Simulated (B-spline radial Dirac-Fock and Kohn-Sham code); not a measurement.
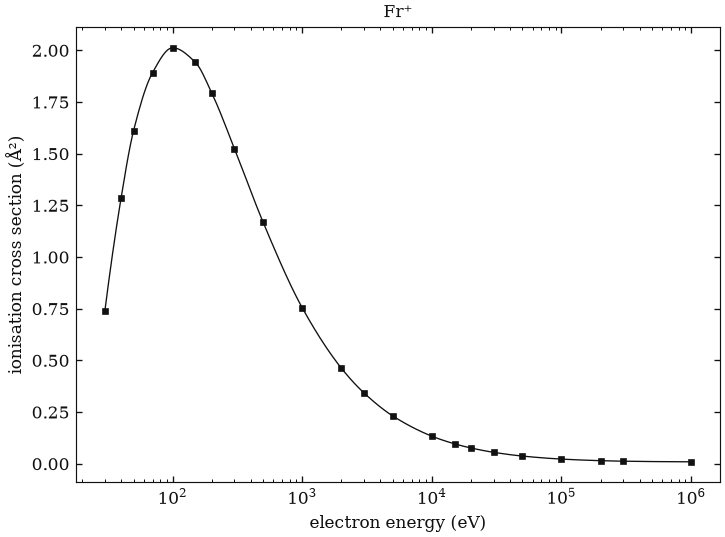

Fig. 1. Electron-impact ionisation cross section, summed over subshells, against electron energy. Species: Fr⁺ in the configuration [Rn]. Method: the relativistic binary-encounter-Bethe model (direct ionisation alone), good to a few tens of per cent (computed with a radial B-spline solver).

The threshold is 20.4 eV. The cross section peaks at 2.0 Å² near 100 eV, about 4.9 times the threshold, and falls to 0.0097 Å² at 1.0 MeV.
